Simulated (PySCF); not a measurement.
# NMR shielding calculation of C5H11ClSi

The run: NMR shielding calculation of C5H11ClSi. Method and program: GIAO PBE0/pcSseg-1 NMR shielding, non-relativistic, gas phase (PySCF 2.14.0).

The geometry comes from this level: GFN2-xTB. Figures and captions count atoms from 1; the log counts them from 0 in places.

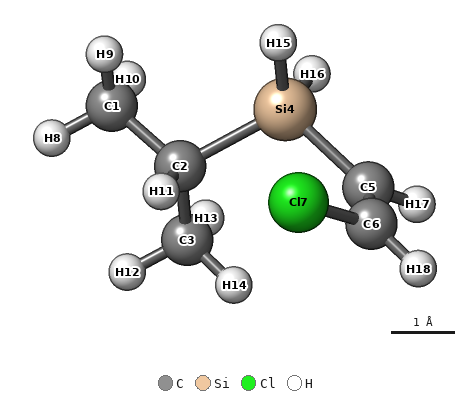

Fig. 1: The input geometry (ball-and-stick view, seen at a tilt; atoms are numbered from 1 in the order of the input). Bond lengths as drawn: C–C 1.32 to 1.53 Å, C–Cl 1.72 Å, C–H 1.08 to 1.10 Å, C–Si 1.89 to 1.91 Å and H–Si 1.47 Å.

Input:
```
{"job": {"kind": "nmr", "xc": "PBE0", "basis": "pcSseg-1"}, "charge": 0, "multiplicity": 1}
C     -1.733118     1.402106    -0.488961
C     -0.731476     0.496829     0.222828
C     -1.431740    -0.758805     0.739585
Si     0.733801     0.059338    -0.925930
C      1.911389    -1.106374    -0.020291
C      2.676701    -0.744042     0.993816
Cl     2.680395     0.866769     1.594890
H     -2.551979     1.669469     0.178372
H     -1.255331     2.318417    -0.828016
H     -2.155248     0.898047    -1.356045
H     -0.347963     1.043161     1.091003
H     -2.254375    -0.493267     1.403035
H     -1.840336    -1.338893    -0.085670
H     -0.738104    -1.390333     1.291308
H      1.444704     1.274752    -1.333076
H      0.248098    -0.662347    -2.109894
H      1.978491    -2.137765    -0.334546
H      3.357331    -1.390746     1.529277
```

The first line tells a small driver script what to run in PySCF; the rest is the geometry in Å.

Hardware: 1 CPU thread, shared host.

Launch command:
```bash
OMP_NUM_THREADS=1 python <driver script> task.json out
```

The program's output:
```
coarse grid: 15504 points
cycle   1  E = -946.1552347230  dE =  5.451e-01  |g| = 4.618e-01  |ddm| = 3.693e+00
cycle   2  E = -946.1200314140  dE =  3.520e-02  |g| = 5.946e-01  |ddm| = 8.836e-01
cycle   3  E = -946.2094779126  dE = -8.945e-02  |g| = 9.910e-02  |ddm| = 5.473e-01
cycle   4  E = -946.2118157093  dE = -2.338e-03  |g| = 3.539e-02  |ddm| = 1.159e-01
cycle   5  E = -946.2121135195  dE = -2.978e-04  |g| = 9.600e-03  |ddm| = 3.495e-02
cycle   6  E = -946.2121357080  dE = -2.219e-05  |g| = 2.279e-03  |ddm| = 1.096e-02
cycle   7  E = -946.2121368468  dE = -1.139e-06  |g| = 5.991e-04  |ddm| = 2.261e-03
final grid: 138808 points
cycle   8  E = -946.2536747707  dE = -3.526e-05  |g| = 8.518e-03  |ddm| = 2.574e-02
cycle   9  E = -946.2536671926  dE =  7.578e-06  |g| = 9.921e-03  |ddm| = 1.552e-02
cycle  10  E = -946.2536928089  dE = -2.562e-05  |g| = 8.478e-04  |ddm| = 9.074e-03
cycle  11  E = -946.2536929445  dE = -1.356e-07  |g| = 2.186e-04  |ddm| = 1.077e-03
cycle  12  E = -946.2536929555  dE = -1.094e-08  |g| = 4.902e-05  |ddm| = 1.997e-04
cycle  13  E = -946.2536929559  dE = -4.195e-10  |g| = 2.565e-05  |ddm| = 6.164e-05
```

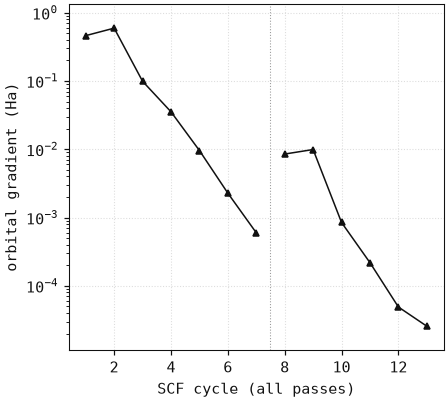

Fig. 2: Convergence of the self-consistent field: orbital gradient against the SCF cycle. The dotted line marks the change from a coarse to the final integration grid. The first 7 cycles use a coarse grid, the final grid takes over at cycle 8, and the field converges after 13 cycles in all.

```
converged SCF energy = -946.2536929559

GIAO shielding tensors (ppm)
atom      isotropic    diamagn.    paramagn.     s11        s22        s33       span
  0 C      165.918     246.722     -80.804    151.987    157.697    188.071     36.083
  1 C      171.463     250.333     -78.870    164.393    173.227    176.769     12.377
  2 C      165.471     248.529     -83.058    152.326    157.981    186.106     33.779
  3 Si     393.867     881.024    -487.158    356.434    381.476    443.690     87.256
  4 C       53.557     261.439    -207.881    -63.679     58.787    165.564    229.242
  5 C       37.787     251.570    -213.782    -81.450     75.838    118.973    200.423
  6 Cl     696.783    1148.589    -451.806    466.647    710.647    913.055    446.407
  7 H       30.432      29.412       1.020     26.100     27.712     37.485     11.385
  8 H       30.381      29.816       0.565     25.374     28.533     37.235     11.862
  9 H       30.907      30.151       0.756     27.033     28.953     36.733      9.700
 10 H       30.058      33.092      -3.034     25.761     28.430     35.984     10.223
 11 H       30.545      30.566      -0.021     26.351     27.745     37.539     11.187
 12 H       30.981      31.395      -0.414     27.445     28.715     36.783      9.338
 13 H       30.373      31.831      -1.458     24.776     30.265     36.077     11.301
 14 H       27.129      29.818      -2.690     23.616     26.216     31.553      7.937
 15 H       27.837      30.413      -2.576     24.538     26.255     32.719      8.181
 16 H       25.442      30.908      -5.467     23.462     25.558     27.305      3.842
 17 H       24.723      28.125      -3.402     20.323     26.481     27.365      7.042
```

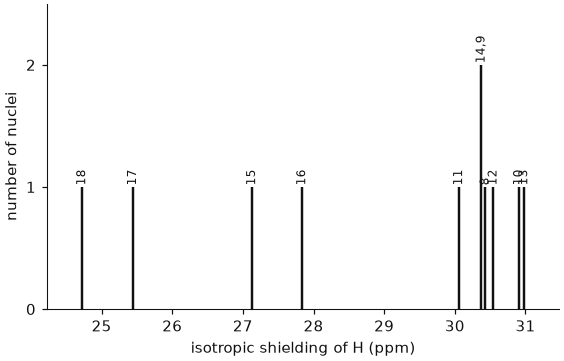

Fig. 3: Isotropic shieldings of the hydrogen nuclei in this fixed geometry, labelled by atom number; shielding grows to the right, so chemical shift grows to the left. The least shielded is H18 (24.7 ppm), the most shielded H13 (31.0 ppm).

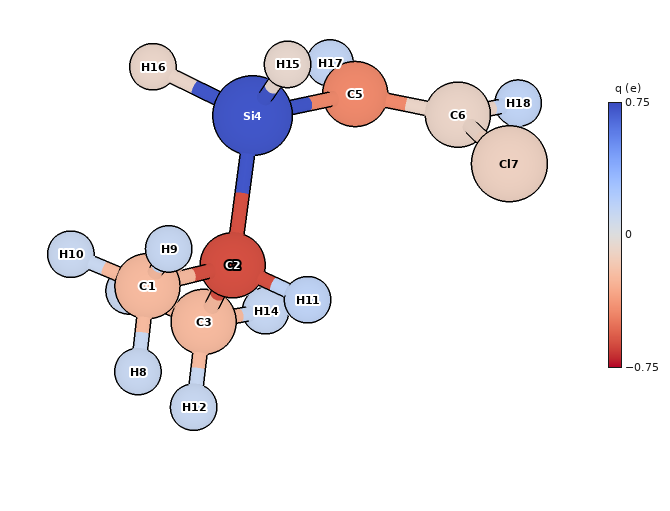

Fig. 4: Mulliken charges, as the colour of each atom (ball-and-stick view, seen at a tilt; atoms are numbered from 1 in the order of the input; Mulliken charges depend strongly on the basis). By element: C −0.61 to −0.08, Si +0.71, Cl −0.11 and H −0.08 to +0.15 e.

Summary:

```json
{"quantity": "outcome", "value": "converged"}
{"quantity": "total energy", "value": "−946.253693 hartree"}
{"quantity": "HOMO", "value": "−7.48 eV"}
{"quantity": "LUMO", "value": "−0.72 eV"}
{"quantity": "dipole moment", "value": "1.15 D"}
{"quantity": "isotropic shielding, C", "value": "37.8 to 171.5 ppm"}
{"quantity": "isotropic shielding, Si", "value": "393.9 ppm"}
{"quantity": "isotropic shielding, Cl", "value": "696.8 ppm"}
{"quantity": "isotropic shielding, H", "value": "24.7 to 31.0 ppm"}
{"quantity": "wall time", "value": "43 s"}
{"quantity": "peak memory", "value": "0.85 GiB"}
```

Hardware: one thread of Intel Xeon Platinum 8259CL. The machine was shared with other jobs.
